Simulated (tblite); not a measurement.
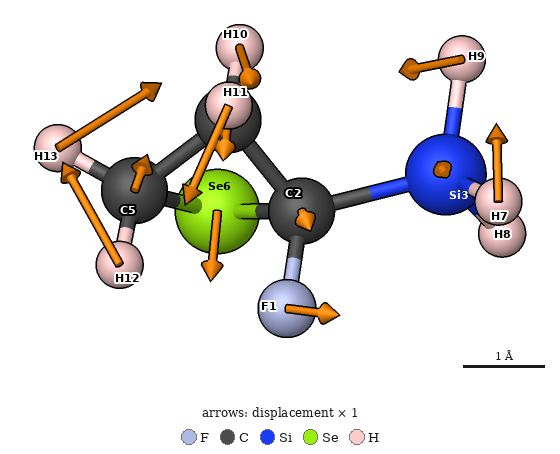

This is a relaxation of C$_{3}$H$_{7}$FSeSi. The starting structure is drawn; orange arrows show the displacements, at their true length. The two geometries are superimposed by the best rigid fit.

A ball-and-stick model, seen face on.

Theory: GFN2-xTB geometry optimisation, gas phase (tblite 0.8.0). 

Question: Which element moves most?

Answer: Hydrogen: up to 1.71 Å, against 0.99 Å for selenium.

Question: What did the optimiser do to the structure, and how much energy did it gain?

Answer: An H atom moves most after the best rigid fit: 1.71 Å. By element the largest moves are H 1.71 Å, Se 0.99 Å, F 0.80 Å, C 0.67 Å, Si 0.32 Å. Near-neighbour distances that change, for instance: C–Se 1.947 → 2.022 Å, C–Si 1.852 → 1.922 Å, C–Se 1.955 → 1.986 Å, C–H 1.105 → 1.092 Å. Bond angles that change, for instance: C–C–C 86.2° → 98.8°, H–C–H 116.0° → 108.6°, C–C–Se 86.3° → 93.3°. Among other motions, torsion angles change about C–C by about 70°, C–C by about 70°, C–Se by about 55°. The energy falls by 23.5 kcal/mol in 122 geometry steps.

The GFN2-xTB geometry optimisation behind this (13 atoms in its input) took 1.3 s on one thread of Arm Neoverse N1, with a peak memory of 0.18 GiB. The host was shared, so the time is rough.
